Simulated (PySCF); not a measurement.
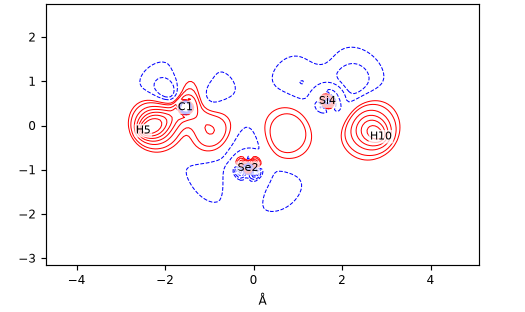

CH₆OSeSi, SMILES `C[Se](=O)[SiH3]`. Deformation density (molecule less spherical, spin-averaged free atoms) in the plane of C1, Se2, Si4, H5 and H10; contours at ±0.05 to ±0.8 e/Å³; solid red lines: gain, dashed blue lines: loss.

PySCF calculation, BLYP/def2-SVP, gas phase; geometry: GFN2-xTB. No frequency check shows the geometry to be a minimum. GFN2-xTB bond lengths at metals and heavier atoms can be off by up to 0.1 Å and shapes distorted, which carries into these values.

Input

```python
import numpy as np
from pyscf import gto, scf, dft
from pyscf.scf import atom_ks, atom_hf
from scipy.linalg import block_diag

def solve(mol, dm0=None, hcore=None):
    mf = (dft.UKS if mol.spin else dft.RKS)(mol, xc='blyp')
    mf.grids.level = 3
    mf = mf.density_fit(auxbasis='def2-universal-jkfit')
    mf.conv_tol, mf.max_cycle = 1e-8, 80
    if hcore is not None:
        mf.get_hcore = lambda *args: hcore
    mf.kernel(dm0)
    if not mf.converged:
        mf = mf.newton().run(mf.mo_coeff, mf.mo_occ, max_cycle=30)
    assert mf.converged, 'SCF not converged'
    return mf

mol = gto.M(atom='''
C     -1.03938    -1.54679     0.34294
Se    -0.45293     0.20184    -0.35508
O     -0.89761     1.24693     0.79525
Si     1.82686    -0.10863     0.11896
H     -2.12624    -1.56980     0.27010
H     -0.60263    -2.35128    -0.24025
H     -0.74533    -1.60590     1.38971
H      1.97355    -0.47803     1.52679
H      2.25976    -1.19001    -0.76596
H      2.48175     1.15861    -0.19272
''', basis='def2-svp', charge=0, spin=0, verbose=4)
mf = solve(mol)
mf.analyze()
# spherically averaged free atoms, for the promolecule
atm = atom_ks.get_atm_nrks(mol, xc='blyp')
pro = block_diag(*[(atm[a[0]][2] * atm[a[0]][3]) @ atm[a[0]][2].T for a in mol._atom])
np.savez('result.npz', e=mf.e_tot, c=mf.mo_coeff, occ=mf.mo_occ, eps=mf.mo_energy, pro=pro, dip=mf.dip_moment(verbose=0), s2=mf.spin_square()[0])
```

Run with:

```sh
OMP_NUM_THREADS=1 python input.py
```

The run took 46 s on 1 thread of Intel(R) Xeon(R) Processor @ 2.50GHz (Skylake/Cascade Lake), with other jobs on the host, peak memory 0.45 GiB.

Partitions, critical points and surface values were worked out afterwards from this run's density.

**How much density has each bond in this plane gained at its critical point, relative to the free atoms?**

C1–H5: +0.66 e/Å³ at the bond critical point (bond length 1.09 Å, Mayer order 1.0). C1–Se2: +0.17 e/Å³ at the bond critical point (bond length 1.97 Å, Mayer order 0.9). Si4–H10: +0.17 e/Å³ at the bond critical point (bond length 1.46 Å, Mayer order 1.0). Se2–Si4: +0.13 e/Å³ at the bond critical point (bond length 2.35 Å, Mayer order 0.9). In all, 2.2 electrons gather in the regions of gain relative to the promolecule. A small or negative value marks a very polar bond, one between electron-rich atoms, whose free-atom densities already overlap strongly, a long bond to a heavier atom, or a closed-shell contact such as a hydrogen bond.

**Where do the Hirshfeld charges lie?**

The highest Hirshfeld charge is on Se2 (+0.32 e), the lowest on O3 (−0.39 e).

```
atom  charge (e)
  C1       −0.12
 Se2       +0.32
  O3       −0.39
 Si4       +0.28
  H5       +0.04
  H6       +0.04
  H7       +0.04
  H8       −0.07
  H9       −0.08
 H10       −0.07
```
